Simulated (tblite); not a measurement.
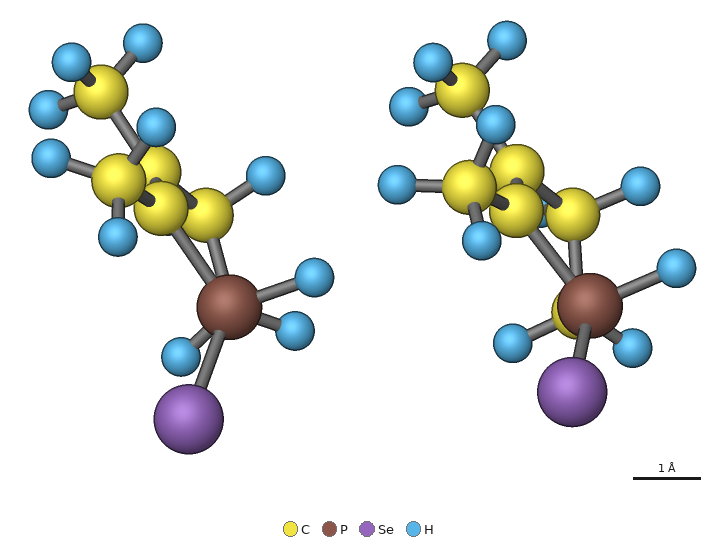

Two geometries of C₆H₁₁PSe, drawn at one scale. One is the start of a relaxation, the other its converged end. The picture is a ball-and-stick view, seen from a free direction.

These are results of tblite, GFN2-xTB geometry optimisation, gas phase, not measurements. 

### Which one is relaxed?

The left one is the relaxed one. The Se atom moves most after the best rigid fit: 0.61 Å. By element the largest moves are Se 0.61 Å, H 0.46 Å, C 0.17 Å, P 0.09 Å. Some distances before and after: P–Se 1.887 → 2.077 Å, C–C 1.456 → 1.509 Å, C–H 1.137 → 1.089 Å, C–C 1.496 → 1.530 Å. Among the angles between lasting bonds that change: Se–P–C 130.9° → 119.4°, P–C–C 97.8° → 105.4°, Se–P–H 108.3° → 114.2°. After 97 geometry steps the energy has fallen by 25.2 kcal/mol.

Run time: the GFN2-xTB geometry optimisation behind this (19 atoms in its input) took 0.76 s on one thread of Arm Neoverse V1, with a peak memory of 0.18 GiB. The host was shared with other jobs, which can slow a run.
